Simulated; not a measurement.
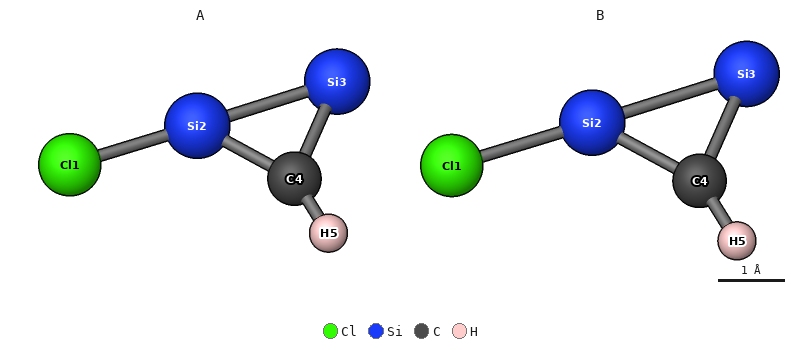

Two geometries of CHClSi2, drawn at one scale. One is the start of a relaxation, the other its converged end. A ball-and-stick model, seen at a tilt.

Theory: RKS PBE-D4/def2-SVP. Set-up: force threshold 0.03 eV/Å; at most 250 steps.

> Which one is relaxed?

Structure A is the relaxed one. Cl1 moves most after the best rigid fit: 0.27 Å. By element the largest moves are Cl 0.27 Å, Si 0.20 Å, H 0.19 Å, C 0.09 Å. Some distances before and after: Si2–Si3 2.525 → 2.288 Å, Cl1–Si2 2.288 → 2.078 Å, Si3–C4 2.063 → 1.873 Å, Si2–C4 1.931 → 1.750 Å. Over 4 geometry steps the energy falls by 26.1 kcal/mol. The largest force component goes from 2.3 to 0.017 eV/Å. Cost: 6 s on 2 threads of Arm Neoverse V1 (shared host).
